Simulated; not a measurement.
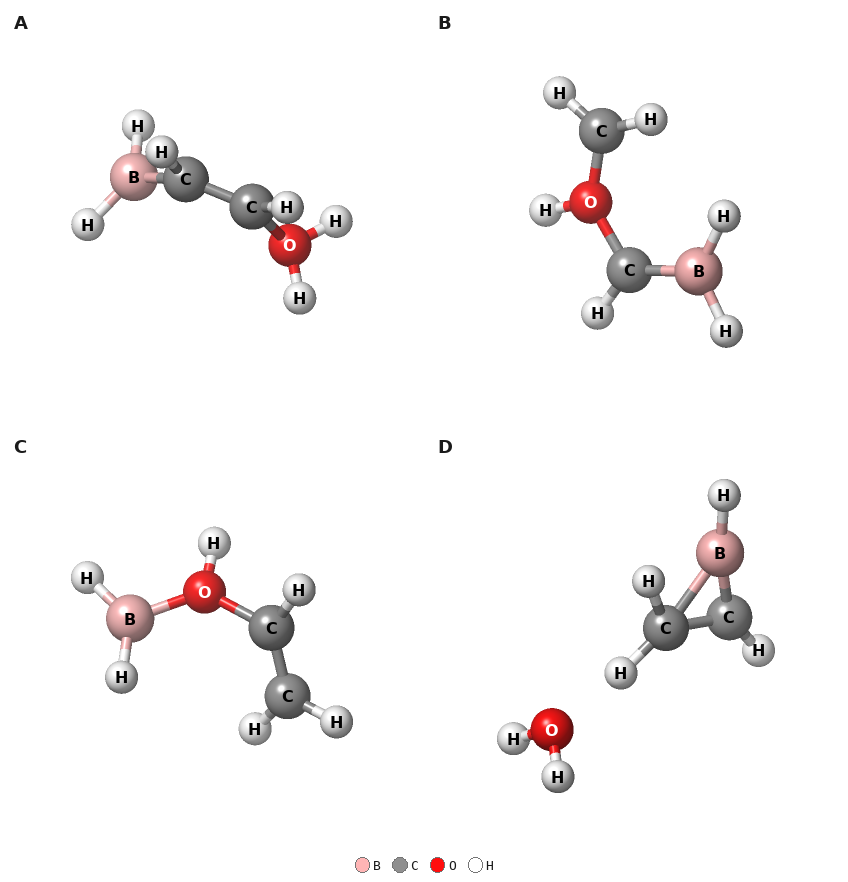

4 stationary structures of one formula. State: charge +1, singlet. Geometries: PBE-D4/def2-SVP. Electronic energies: PBE-D4/def2-SVP, without zero-point energy. No frequency run is at hand to confirm each as a minimum. Each is one conformer, not always the lowest.

Question: Which structure is the most stable?

Answer: C is lowest; D lies 0.825 eV above it, A lies 1.130 eV above it, B lies 3.909 eV above it.

Cost: 4 timed runs behind this (inputs of 10 atoms) needed 22 to 41 s of wall time each, on 2 threads of Arm Neoverse V2. The hosts were shared, and the program was a development build.
